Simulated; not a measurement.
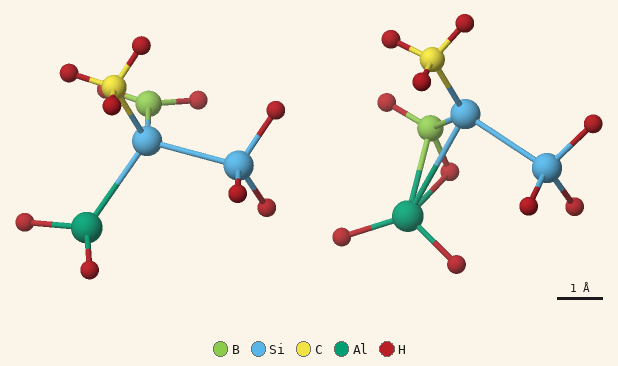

Two geometries of CH10AlBSi2 (coarse preliminary run), drawn at one scale. One is the start of a relaxation, the other its converged end. A ball-and-stick model, seen at a tilt.

All numbers below come from an electronic-structure code, RKS PBE-D4/def2-SVP. Set-up: force threshold 0.03 eV/Å; at most 200 steps.

Question: Which of the two is the end point?

Answer: The right one is the relaxed one. The start comes from a force field. Over 23 geometry steps the energy falls by 123.6 kJ/mol. Largest force component: 2.3 eV/Å at the start, 0.021 eV/Å at the end. The atom that moves furthest after the best rigid fit is an H atom (2.05 Å). Largest moves by element: H 2.05 Å, Al 0.87 Å, B 0.84 Å, C 0.68 Å, Si 0.65 Å. Among the contacts that change: Al–H 4.424 → 1.997 Å, Al–B 3.549 → 2.171 Å, Al–Si 2.360 → 2.769 Å, Si–Si 2.224 → 2.351 Å. Among the angles between lasting bonds that change: B–Si–Al 111.2° → 51.4°, Si–Al–H 115.7° → 138.7°, Si–Al–H 118.4° → 98.4°. Among other motions, groups turn about Al–Si by about 40°.

The run behind this (15 atoms in its input) took 37 s of wall time on 4 threads of Arm Neoverse V2. Command: `dft run in.yaml --threads 4 --pin off --events-out ev --progress --plain --max-ram 10444MiB`. The host was shared, so the time is rough. The program was a development build.
